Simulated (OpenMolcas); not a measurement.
# BH2O (SMILES B[O]), step by step

Wanted: a single-point energy (ROHF/ANO-RCC-MB), then the energy (CASSCF(3,3)/ANO-RCC-VDZP), then the energy along one coordinate (CASPT2(3,3)/ANO-RCC-VDZP), then the energy along one coordinate (SC-NEVPT2(3,3)/ANO-RCC-VDZP), then the energy along one coordinate (MC-PDFT[tPBE](3,3)/ANO-RCC-VDZP) of BH2O. 

Program for the calculation: OpenMolcas 26.06.

**1. The structure to begin with**

BH2O: 4 atoms, total charge 0, spin state doublet. SMILES: `B[O]`. The shape is that of a PBE0-D4/def2-TZVP optimisation.

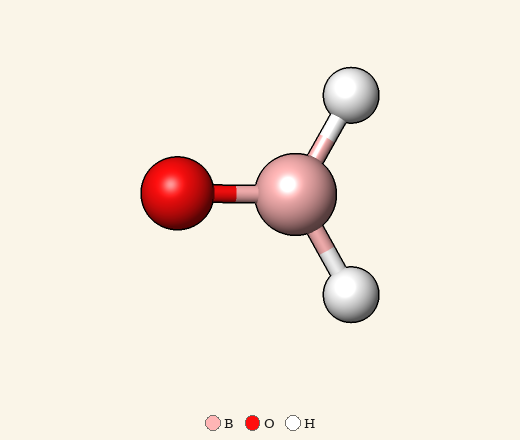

Viewed from a chosen angle; boron pink, oxygen red, hydrogen white.

**2. The energy at ROHF/ANO-RCC-MB (DKH2) (run 1)**

File geom.xyz:

```xyz
4

B     -0.001100    -0.010300    -0.015100
O      1.025300    -0.340800     0.676900
H     -1.052600    -0.587700     0.151600
H      0.083900     0.878500    -0.833600
```

File step1.input:

```
&GATEWAY
  COORD = geom.xyz
  BASIS = ANO-RCC-MB
  GROUP = NoSym

&SEWARD

&SCF
  UHF
  SPIN = 2
  PRORBITALS = 0

&RASSCF
  FILEORB = $Project.UnaOrb
  SPIN = 2
  NACTEL = 1 0 0
  INACTIVE = 7
  RAS2 = 1
  OUTORBITALS = Canonical
  ORBLISTING = Nothing
```

Run with:

```console
$ export MOLCAS_MEM=1860
$ pymolcas step1.input > step1.log
```

What it wrote (excerpt; [...] marks lines left out):

```text
--- Start Module: gateway ---
[...]
--- Stop Module: gateway /rc=_RC_ALL_IS_WELL_ ---
[...]
      Basis functions           12
[...]
--- Start Module: scf ---
[...]
       Convergence after  14 Iterations
[...]
::    Total SCF energy                               -100.6567110826
[...]
      Total spin, S                                     0.5089327657
[...]
--- Stop Module: scf /rc=_RC_ALL_IS_WELL_ ---
[...]
--- Start Module: rasscf ---
[...]
      Number of active orbitals                  1
[...]
      Spin quantum number                      0.5
[...]
      Active orbitals                            1
[...]
      Number of CSFs                             1
[...]
      Number of root(s) required                 1
[...]
      Convergence after  8 iterations
[...]
      printout of CI-coefficients larger than  0.05 for root  1
      energy=    -100.653614
      conf/sym  1     Coeff  Weight
             1  u   1.00000 1.00000
      Natural orbitals and occupation numbers for root  1
      sym 1:   1.000000
      ************************************************************************************************************************
      *                                                    Final results                                                     *
[...]
::    RASSCF root number  1 Total energy:   -100.65361422
[...]
      Total electronic charge=   15.000000
      Total            charge=   -0.000000
[...]
      Dipole Moment (debye):
      Origin of the operator (angstrom)=    0.5311   -0.1816    0.3437
                   X= -8.4940E-01               Y=  2.7351E-01               Z= -5.7267E-01           Total=  1.0603E+00
      Quadrupole Moment (debye*angstrom):
[...]
--- Stop Module: rasscf /rc=_RC_ALL_IS_WELL_ ---
[...]
```

Wall time 5.1 s (1 thread of AMD EPYC 7R43 (Zen 3), shared host); peak memory 0.37 GiB.

**3. The energy at CASSCF(3,3)/ANO-RCC-VDZP (DKH2) (run 2)**

geom.xyz is that of step 2.

File step2.inp:

```
* BH2O CASSCF
&gateway
coord
geom.xyz
basis
ANO-RCC-MB
group
NoSym
&seward
&rasscf
fileorb
$CurrDir/step1.RasOrb
alter
2
1 5 7
1 9 11
spin
2
nactel
3 0 0
inactive
6
ras2
3
orblisting
Nothing
>>> COPY $Project.RunFile RUNFIL1
>>> COPY $Project.RasOrb INPORB
&gateway
coord
geom.xyz
basis
ANO-RCC-VDZP
group
NoSym
&seward
>>> COPY $Project.RunFile RUNFIL2
&expbas
&rasscf
fileorb
$Project.ExpOrb
spin
2
nactel
3 0 0
inactive
6
ras2
3
orblisting
Nothing
```

Run with:

```console
$ export MOLCAS_MEM=1860
$ pymolcas step2.inp > step2.log
```

What it wrote (excerpt; [...] marks lines left out):

```text
--- Start Module: gateway ---
[...]
      Basis functions           12
[...]
      Number of active orbitals                  3
[...]
      Spin quantum number                      0.5
[...]
      Active orbitals                            3
[...]
      Number of CSFs                             8
[...]
      Number of root(s) required                 1
[...]
      Convergence after 11 iterations
[...]
      printout of CI-coefficients larger than  0.05 for root  1
      energy=    -100.663025
      conf/sym  111     Coeff  Weight
             1  2u0   0.99758 0.99516
             8  0u2   0.05957 0.00355
      Natural orbitals and occupation numbers for root  1
      sym 1:   1.991613   1.000000   0.008387
      ************************************************************************************************************************
      *                                                    Final results                                                     *
[...]
::    RASSCF root number  1 Total energy:   -100.66302493
[...]
      Basis functions           38
[...]
      Convergence after 14 iterations
[...]
::    RASSCF root number  1 Total energy:   -100.80392215
[...]
      Total electronic charge=   15.000000
      Total            charge=   -0.000000
[...]
```

It took 7.5 s on 1 thread of AMD EPYC 7R43 (Zen 3), shared host; peak memory 0.38 GiB.

(Part 1 of 4 ends here.)
